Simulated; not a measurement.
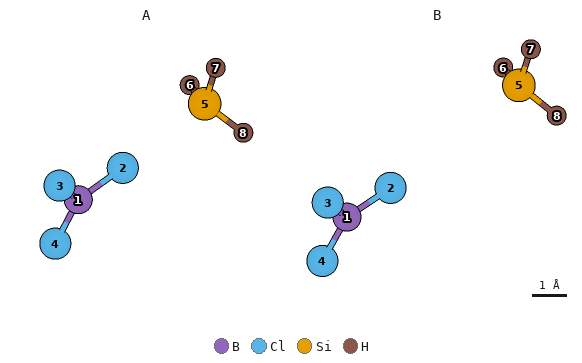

Two geometries of BSiH3Cl3 (multiplicity 2), drawn at one scale. One is the start of a relaxation, the other its converged end. A ball-and-stick model, seen from a free direction.

Theory: UHF/6-31G*. Set-up: collinear spin; force threshold 0.03 eV/Å; at most 50 steps.

### Which of the two is the end point?

Structure B is the relaxed one. The run was meant to prepare an end point of a later path (reaction) calculation, from a guessed geometry; whether the relaxed structure still is that end point isn't judged here. The largest moves after the best rigid fit, 0.99 Å, are those of Cl2 and H7. Largest moves by element: Cl 0.99 Å, H 0.99 Å, Si 0.96 Å, B 0.92 Å. Some distances before and after: B1–Cl2 1.815 → 1.745 Å, B1–Cl3 1.738 → 1.745 Å. Over 15 accepted moves (21 points after the start) the energy falls by 0.226 eV. The largest force component goes from 1.8 to 0.022 eV/Å. The line search rejected the trial steps at points 3, 6, 10, 12, 18, 19 of the run, counted from 0. The forces were under the threshold at step 11 (counted from 0), but the run went on from there. The run took 46 s on 2 threads of Arm Neoverse V1 (shared host), peak memory 0.28 GiB.

Limits of the set-up: the start holds two separate molecules, 3.3 Å apart at their closest, whose relative position is a soft coordinate and is computed without a dispersion correction; Hartree-Fock leaves out electron correlation.
